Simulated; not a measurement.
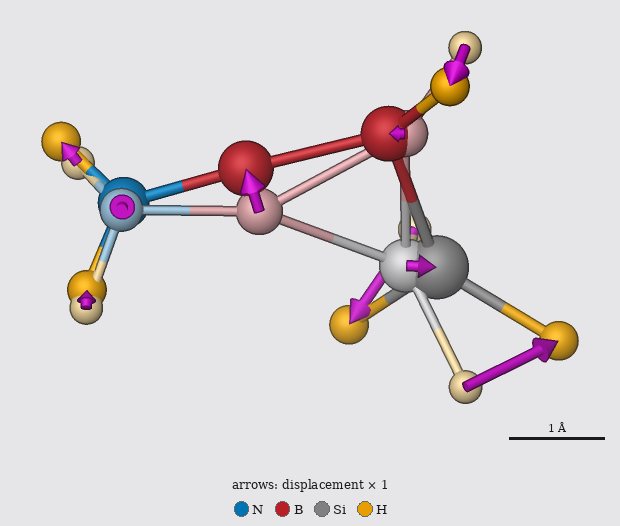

This is a relaxation of B2SiNH5. The starting structure is drawn faded, the final one solid; purple arrows show the displacements, at their true length. The two geometries are superimposed by the best rigid fit.

A ball-and-stick model, seen at a tilt.

The run was meant to prepare an end point of a later path (inversion) calculation, from a guessed geometry; whether the relaxed structure still is that end point isn't judged here.

Level of theory: RKS r2SCANh/def2-SVP.

Input
```yaml
crystal:
  periodic: [false, false, false]
  atoms:
    - { symbol: "N", position_ang: [-0.4852, 1.5307, -1.0791] }
    - { symbol: B, position_ang: [0.0493, 0.471, -0.226] }
    - { symbol: B, position_ang: [1.4156, -0.5548, 0.1755] }
    - { symbol: Si, position_ang: [-0.1432, -0.97, 0.9092] }
    - { symbol: H, position_ang: [-0.9281, 1.1041, -1.9558] }
    - { symbol: H, position_ang: [-1.3409, 1.9908, -0.5632] }
    - { symbol: H, position_ang: [2.616, -0.8232, 0.0492] }
    - { symbol: H, position_ang: [-0.7955, -2.1448, 0.2843] }
    - { symbol: H, position_ang: [-0.2994, -0.65, 2.3889] }
basis:
  gaussian: { orbitals: def2-SVP }
hamiltonian:
  xc: r2scanh
relax:
  f_tol: 0.015
  max_steps: 40
```

Launched with:
```bash
dft run input.yaml --threads 2 --pin off --max-ram 3072MiB --backend cpu --events-out ev --progress --plain --runs-dir out
```

**Atoms of which element are displaced furthest, and by how much?**

Hydrogen: up to 1.29 Å, against 0.49 Å for boron.

**What did the optimiser do to the structure, and how much energy did it gain?**

The atom that moves furthest after the best rigid fit is H8 (1.29 Å). Largest moves by element: H 1.29 Å, B 0.49 Å, N 0.37 Å, Si 0.33 Å. Some distances before and after: B2–Si4 1.845 → 2.447 Å, B2–B3 1.755 → 1.558 Å, B3–Si4 1.772 → 1.871 Å, N1–B2 1.462 → 1.369 Å. Bonds break: B2–Si4 (1.84 → 2.45 Å). Bond angles that change, for instance: B2–B3–Si4 63.1° → 90.6°, N1–B2–B3 147.3° → 174.4°, Si4–B3–H7 147.7° → 127.3°. Over 17 accepted moves (20 points after the start) the energy falls by 307.9 kJ/mol. The largest force component goes from 5.3 to 0.012 eV/Å. The line search rejected the trial steps at points 8, 11, 15 of the run, counted from 0. Cost: 60 s on 2 threads of Arm Neoverse V1, on a shared host, peak memory 0.18 GiB.
